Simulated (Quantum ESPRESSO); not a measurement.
# Electron bands of GeH

A single layer of GeH with a hexagonal cell, 3.8 Å from its lowest to its highest nuclei, a = 4.071 Å in the plane. The plot shows bands calculated in Quantum ESPRESSO with the PBE functional (a plane-wave cutoff of 1578 eV). Dots are the computed points. Zero is the top of the valence band.

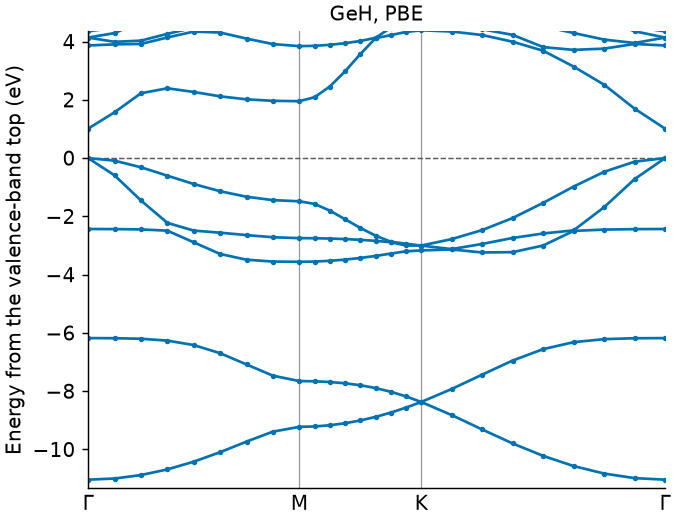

Both band edges lie at Γ on this path. The smallest gap on the path, 1.01 eV, is a vertical one to within 0.01 eV. The uppermost set of filled bands, three in number, spans 3.6 eV on these lines. A gap of 2.6 eV parts them from the next set. Gaps from PBE tend to fall short of measured ones, often by a third or more. Spin–orbit coupling isn't included.

| point | highest filled (eV) | lowest empty (eV) | difference (eV) |
| --- | --- | --- | --- |
| Γ | 0.00 | 1.01 | 1.01 |
| M | −1.48 | 1.95 | 3.43 |
| K | −3.00 | 4.39 | 7.39 |

Some of these levels lie outside the frame of the plot.

Measured cost of this study's runs, whether or not they are used above (Quantum ESPRESSO's pw.x, PBE, GeH, 4 atoms, cutoff 116 Ry), all on 8 MPI ranks of Arm Neoverse V2, shared host:

| run | k-mesh | wall time |
| --- | --- | --- |
| SCF | 9×9×1 | 45 s |
| bands at fixed density | – | 20 s |

Each time is that of one step. Some steps read the files of earlier runs, which need not all be listed here.

[This study's Quantum ESPRESSO runs used version 7.5.]
